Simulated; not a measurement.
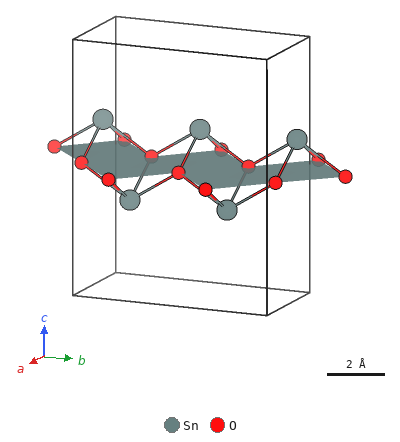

**Figure 1.** The input geometry (polyhedral view of the 1 × 2 repeat of the cell, with the vacuum cut short, seen slightly off an axis; polyhedra are completed across the faces of the cell). An atom can appear more than once, as a periodic image.

**Run report: SnO, single-point calculation**

The run: single-point calculation of SnO (slab, 4 atoms in the cell). Method and program: DFT, HSE06, plane waves, PAW (unnamed code).

The run did not end well. The geometry comes from this level: r2SCAN (a point of a series of strains).

**The input**
```yaml
crystal:
  lattice:
    - [3.7865333563, 0.0, 0.0]
    - [0.0, 3.7593084291, 0.0]
    - [0.0, 0.0, 27.7045215992]
  atoms:
    - { symbol: Sn, position: [0.3, 0.0, 0.3851755059] }
    - { symbol: O, position: [0.3, 0.5, 0.3426492432] }
    - { symbol: Sn, position: [0.8, 0.5, 0.300633124] }
    - { symbol: O, position: [-0.2, 0.0, 0.3431593867] }
  periodic: [true, true, false]
kpoints:
  mp_grid: { grid: [6, 6, 1] }
  band_path:
    path:
      - [0.0, 0.0, 0.0]
      - [0.5, 0.0, 0.0]
      - [0.5, 0.5, 0.0]
      - [0.0, 0.5, 0.0]
      - [0.166667, 0.21875, 0.0]
      - [0.380208, 0.385417, 0.0]
    npoints: 1
hamiltonian:
  xc: hse06
scf:
  occupations: { method: fixed }
  n_extra_bands: 5
output:
  forces: true
  stress: true
  eigenvalues: true
  write_density: true
  write_potential: true
  elf: true
  volumetric_format: npy
```

Machine: 4 threads of Arm Neoverse V2, 24 GiB of memory available, shared host.

Command:
```bash
dft run input.yaml --threads 4 --pin off --max-ram 5529MiB --backend cpu --events-out ev --progress --plain --runs-dir out
```

**Output**
```
Warning: output.stress: scf.convergence.dr2_threshold = 1e-7 eV (the SCF's general default) is looser than the 4e-10 eV advised for a printed stress (1e-10 eV for each atom of the cell: 4). What an SCF threshold leaves in a stress goes as its square root, and in the free energy as the threshold itself, and one threshold admits the most on a small cell: of the crystals measured, under no hybrid functional and no lock of the moments, on runs that ended without the residual-converged pass, on stresses that held no estimate of that error, the worst erred by over 100 MPa in a component at 1e-7 eV an atom and by under 5 at 1e-10. Set scf.convergence.dr2_threshold to 4e-10 eV or tighter. The threshold is an SCF's pass mark: one that does not reach it within its budget of iterations ends unconverged, or closes short of it on a stop that the run arms, and scf.convergence.dr2_threshold's page says what that costs each kind of run
Warning: output.stress: scf.exx.energy_threshold = 1e-6 eV is looser than the 4e-8 eV advised for a stress under a hybrid functional (1e-8 eV for each atom of the cell: 4). Every SCF of the exchange loop can meet its threshold on dr2 while the loop round them stops early: no threshold on dr2 bounds what that leaves in the stress. Set scf.exx.energy_threshold to 4e-8 eV or tighter. The threshold is the loop's pass mark: a loop that does not reach it within its budget of cycles ends unconverged, and scf.exx.energy_threshold's page has the law
scf.n_extra_bands = 5 over 20 filled bands (N_el = 40.0): the run solves 25 bands
Engine: dft, aarch64-unknown-linux-gnu
Pseudopotentials: kind: paw
Pseudopotential: Sn, paw, valence charge 14, recommended cutoff 420 eV (normal), Sn.paw
Pseudopotential: O, paw, valence charge 6, recommended cutoff 420 eV (normal), O.paw
Functional definition: HSE06
  parameter a = 0.25
  parameter omega = 0.11/bohr
  exchange = pbe_x - a*pbe_x_sr(omega) + a*exact_x_sr(omega)
  correlation = pbe_c
davidson cushion auto → on  (no smearing: the cushion is to keep the highest requested band from converging to the state above it; pin scf.eigensolver.cushion to override)
Crystal: 4 atoms, lattice volume = 394.367 Å³
Basis set: ecut = 420 eV, 7673 PW (Γ), exchange–correlation on 54×54×384 points (8 copies of the dense FFT grid, shifted against one another)
Bands: 25, of which v1, the nominal top of the filled ones, is band 20 counted from 1 (19 counted from 0)
Symmetry: 8 space group operations
Space group: Pmmn (ITA 59), of the structure as read, at distance tolerance 7.3e-5 Å
k-points: 16 of 36
Non-local potential: Sn, projectors of the file, l = 0: 2, l = 1: 2, l = 2: 2, l = 3: 2
Non-local potential: O, projectors of the file, l = 0: 2, l = 1: 2, l = 2: 1
PAW form: soft (Blöchl's): semilocal exchange-correlation on the pseudo side does not see the compensation charge
PAW frozen core: Sn, regenerated for the run's functional, and the local potential with it (the file was generated under x = pbe(κ = 0.804, μ = 0.2195149727645171), c = pbe(β = 0.06672455060314922))
PAW frozen core: O, regenerated for the run's functional, and the local potential with it (the file was generated under x = pbe(κ = 0.804, μ = 0.2195149727645171), c = pbe(β = 0.06672455060314922))
PAW one-centre angular grid: Sn, 590 points (default); XC on 64 Gauss nodes
PAW one-centre angular grid: O, 110 points (default); XC on 96 Gauss nodes
Initial density: superposition of atomic densities (neutral atoms: chi_scale 0, normalization atom), corrected by the library's trained network
Initial wavefunctions: pseudopotential atomic-orbital guess
Functional: x = pbe(κ = 0.804, μ = 0.2195149727645171), c = pbe(β = 0.06672455060314922), warm-up for x = pbe(κ = 0.804, μ = 0.2195149727645171) + 0.25 (exact − pbe) at short range (hse, ω = 0.20786987370883472 Å⁻¹), c = pbe(β = 0.06672455060314922); HSE06 as pw.x's `hse` composes it (authors' and Libxc's form: `xc: wpbeh`)
SCF iter   1: F=—  HF=-13183.220926 eV  |F-HF|=—  |Δ(HF+E_count)|=         —  Δρ=1.54e-3  dr2=1.71e-2  ethr=1.77e-3  ⟨swp⟩=11.4  Hψ=2027  notcnv=0
preconditioner: auto → none  [insulator: Δε(μ)=3.116 eV  Ē_g=18.073 eV  n_scr=44 (ndim 8)  ℏωp=11.8 eV  f_vac=0.768]
SCF iter   2: F=—  HF=-13183.228318 eV  |F-HF|=—  |Δ(HF+E_count)|=   7.39e-3  Δρ=1.89e-3  dr2=1.84e-2  ethr=4.28e-5  ⟨swp⟩=6.9  Hψ=1516  notcnv=0  defer=8
iter 3 solved again at ethr=1.89e-6 eV; its pass at ethr=4.28e-5 eV (dr2=7.55e-4 eV) is discarded
SCF iter   3: F=-13183.226626 eV  HF=-13183.225514 eV  |F-HF|=1.11e-3  |Δ(HF+E_count)|=   2.80e-3  Δρ=4.44e-4  dr2=7.93e-4  ethr=1.89e-6  ⟨swp⟩=5.0  Hψ=2201  notcnv=0  defer=3
SCF 1 stopped early in 3 iterations: F = -13183.226626 eV  dr2 = 7.93e-4
  greatest PAW one-centre occupation: 0.993 electrons in one spin orbital (limit 2), on the Sn atom at site 2 (counted from 0), in its partial waves of l = 2
Initial density: handed on by an earlier stage of this run
Initial wavefunctions: those handed on with the density
Functional: x = pbe(κ = 0.804, μ = 0.2195149727645171) + 0.25 (exact − pbe) at short range (hse, ω = 0.20786987370883472 Å⁻¹), c = pbe(β = 0.06672455060314922); HSE06 as pw.x's `hse` composes it (authors' and Libxc's form: `xc: wpbeh`)
Exchange kernel: α = 0.2500, screened, ω = 0.2079 Å⁻¹, Wigner–Seitz truncation, v(0) = 1046.6895 eV·Å³, q-mesh 6×6×1, nearest image of the exchange supercell L = 22.56 Å, pair-density grid 25×25×192, without the augmentation charges, whose exchange is taken in its separable form by FFT convolution over the k-point mesh (the finest that the files' search goes to), smooth part of the exact exchange by density-matrix convolution
Frozen-core exchange: fock
SCF iter   1: F=—  HF=-13190.778044 eV  |F-HF|=—  |Δ(HF+E_count)|=         —  Δρ=3.42e-3  dr2=4.13e-2  ethr=1.98e-5  ⟨swp⟩=11.9  Hψ=2155  notcnv=2
preconditioner: auto → none  [insulator: Δε(μ)=4.063 eV  Ē_g=20.389 eV  n_scr=44 (ndim 8)  ℏωp=11.8 eV  f_vac=0.765]
SCF iter   2: F=—  HF=-13190.769265 eV  |F-HF|=—  |Δ(HF+E_count)|=   8.78e-3  Δρ=2.44e-3  dr2=1.66e-2  ethr=1.98e-5  ⟨swp⟩=5.3  Hψ=1387  notcnv=0  defer=5
SCF iter   3: F=—  HF=-13190.766877 eV  |F-HF|=—  |Δ(HF+E_count)|=   2.39e-3  Δρ=8.57e-4  dr2=6.28e-3  ethr=1.98e-5  ⟨swp⟩=5.3  Hψ=1291  notcnv=0  defer=2
SCF iter   4: F=—  HF=-13190.781414 eV  |F-HF|=—  |Δ(HF+E_count)|=   1.45e-2  Δρ=5.76e-4  dr2=1.45e-3  ethr=1.01e-5  ⟨swp⟩=5.4  Hψ=1356  notcnv=0  defer=8
SCF iter   5: F=—  HF=-13190.781056 eV  |F-HF|=—  |Δ(HF+E_count)|=   3.58e-4  Δρ=5.64e-5  dr2=4.57e-5  ethr=3.24e-6  ⟨swp⟩=4.8  Hψ=1111  notcnv=0  defer=21
SCF iter   6: F=—  HF=-13190.781417 eV  |F-HF|=—  |Δ(HF+E_count)|=   3.62e-4  Δρ=1.41e-4  dr2=8.09e-5  ethr=1.35e-8  ⟨swp⟩=8.1  Hψ=2000  notcnv=0  defer=25
SCF iter   7: F=-13190.781405 eV  HF=-13190.781397 eV  |F-HF|=7.46e-6  |Δ(HF+E_count)|=   1.99e-5  Δρ=1.86e-5  dr2=1.67e-6  ethr=1.35e-8  ⟨swp⟩=5.6  Hψ=1623  notcnv=0  defer=3
SCF 2 stopped early in 7 iterations: F = -13190.781405 eV  dr2 = 1.67e-6
  Residual-converged pass: ⟨swp⟩=4.7  Hψ=1217  notcnv=0  max |occ|·‖R‖ = 6.5e-6 eV (tolerance 6.7e-6 eV)  dr2=1.67e-6  dr2_onsite=1.97e-7  max |Δocc| = 0.0e0
  greatest PAW one-centre occupation: 0.994 electrons in one spin orbital (limit 2), on the Sn atom at site 2 (counted from 0), in its partial waves of l = 2
hybrid outer 1: dexx = +1.713e-2 eV, tail = 1.25e-4 eV
Exchange kernel: α = 0.2500, screened, ω = 0.2079 Å⁻¹, Wigner–Seitz truncation, v(0) = 1046.6895 eV·Å³, q-mesh 6×6×1, nearest image of the exchange supercell L = 22.56 Å, pair-density grid 25×25×192, without the augmentation charges, whose exchange is taken in its separable form by FFT convolution over the k-point mesh (the finest that the files' search goes to), smooth part of the exact exchange by density-matrix convolution
Frozen-core exchange: fock
SCF iter   1: F=—  HF=-13190.780705 eV  |F-HF|=—  |Δ(HF+E_count)|=         —  Δρ=4.22e-5  dr2=9.96e-6  ethr=1.56e-6  ⟨swp⟩=5.6  Hψ=1028  notcnv=0
preconditioner: auto → none  [insulator: Δε(μ)=4.062 eV  Ē_g=20.383 eV  n_scr=44 (ndim 8)  ℏωp=11.8 eV  f_vac=0.764]
SCF iter   2: F=—  HF=-13190.780706 eV  |F-HF|=—  |Δ(HF+E_count)|=   8.89e-7  Δρ=9.84e-6  dr2=6.64e-7  ethr=1.96e-8  ⟨swp⟩=6.1  Hψ=1448  notcnv=0  defer=2
SCF iter   3: F=—  HF=-13190.780708 eV  |F-HF|=—  |Δ(HF+E_count)|=   2.55e-6  Δρ=5.30e-6  dr2=9.15e-8  ethr=5.94e-10  ⟨swp⟩=6.3  Hψ=1681  notcnv=0  defer=8
SCF iter   4: F=—  HF=-13190.780708 eV  |F-HF|=—  |Δ(HF+E_count)|=   1.01e-8  Δρ=1.52e-6  dr2=2.43e-8  ethr=1.69e-10  ⟨swp⟩=5.8  Hψ=1263  notcnv=0  defer=22
SCF iter   5: F=—  HF=-13190.780708 eV  |F-HF|=—  |Δ(HF+E_count)|=   1.11e-7  Δρ=4.55e-7  dr2=2.18e-9  ethr=1.62e-11  ⟨swp⟩=5.8  Hψ=1527  notcnv=0  defer=19
SCF iter   6: F=-13190.780708 eV  HF=-13190.780708 eV  |F-HF|=6.91e-11  |Δ(HF+E_count)|=   8.13e-9  Δρ=2.85e-7  dr2=5.37e-10  ethr=1.00e-12  ⟨swp⟩=8.7  Hψ=1423  notcnv=0
SCF 3 converged in 6 iterations: F = -13190.780708 eV  dr2 = 5.37e-10
  Residual-converged pass: ⟨swp⟩=3.1  Hψ=971  notcnv=0  max |occ|·‖R‖ = 5.6e-7 eV (tolerance 6.3e-7 eV)  dr2=5.39e-10  dr2_onsite=3.32e-11  max |Δocc| = 0.0e0
hybrid outer 2: dexx = +2.220e-6 eV, tail = 6.31e-8 eV, Δε = 4.51e-3 eV (about 1.54e-4 eV left of the loop's levels), ΔF = 2.98e-2 eV/Å (tail 5.12e-3)
Exchange kernel: α = 0.2500, screened, ω = 0.2079 Å⁻¹, Wigner–Seitz truncation, v(0) = 1046.6895 eV·Å³, q-mesh 6×6×1, nearest image of the exchange supercell L = 22.56 Å, pair-density grid 25×25×192, without the augmentation charges, whose exchange is taken in its separable form by FFT convolution over the k-point mesh (the finest that the files' search goes to), smooth part of the exact exchange by density-matrix convolution
Frozen-core exchange: fock
SCF iter   1: F=—  HF=-13190.780708 eV  |F-HF|=—  |Δ(HF+E_count)|=         —  Δρ=8.48e-7  dr2=3.31e-9  ethr=7.89e-10  ⟨swp⟩=5.6  Hψ=1085  notcnv=0
SCF iter   2: F=-13190.780708 eV  HF=-13190.780708 eV  |F-HF|=1.36e-10  |Δ(HF+E_count)|=   4.23e-9  Δρ=3.01e-7  dr2=3.16e-10  ethr=4.95e-12  ⟨swp⟩=6.0  Hψ=1559  notcnv=0  defer=16
SCF 4 converged in 2 iterations: F = -13190.780708 eV  dr2 = 3.16e-10
  Residual-converged pass: ⟨swp⟩=3.1  Hψ=973  notcnv=0  max |occ|·‖R‖ = 4.4e-7 eV (tolerance 4.6e-7 eV)  dr2=3.16e-10  dr2_onsite=2.69e-11  max |Δocc| = 0.0e0
```

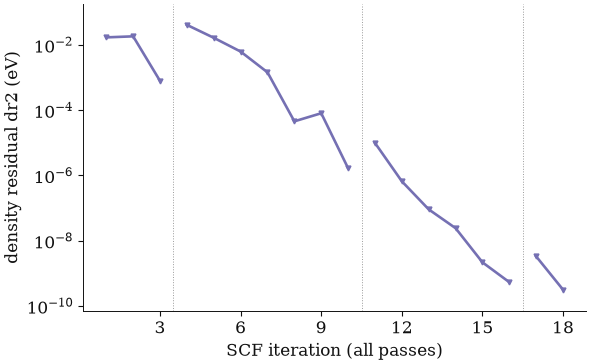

**Figure 2.** Convergence of the self-consistent field: density residual dr2 against the SCF iteration. The run starts with a semilocal functional; after that each stretch between dotted lines is one SCF of the hybrid functional between two exact rebuilds of the exchange operator by the outer loop. Early passes are stopped at a loose threshold. The passes take 3, 7, 6 and 2 iterations.

```
hybrid outer 3: dexx = +2.935e-9 eV, tail = 7.83e-10 eV, Δε = 5.06e-5 eV (about 6.09e-6 eV left of the loop's levels), ΔF = 1.43e-4 eV/Å (tail 2.13e-4)
the search or the solves at the SCF's close seem to have found levels that the self-consistency loop had missed (the run counts 1). By its estimate they hold under 1e-12 electrons; where the run keeps them, the occupations were computed again with them
NSCF: frozen V_eff on 6 k-points
```

**Outcome**

- outcome: stopped at the time limit
- wall time: 7.7 min (CPU time 28 min)
- peak memory: 4.4 GiB

The run was cut off by its time limit, so the output is incomplete. The program warns: the exchange loop's threshold is looser than advised for the stress; the SCF threshold is looser than advised for the printed stress.
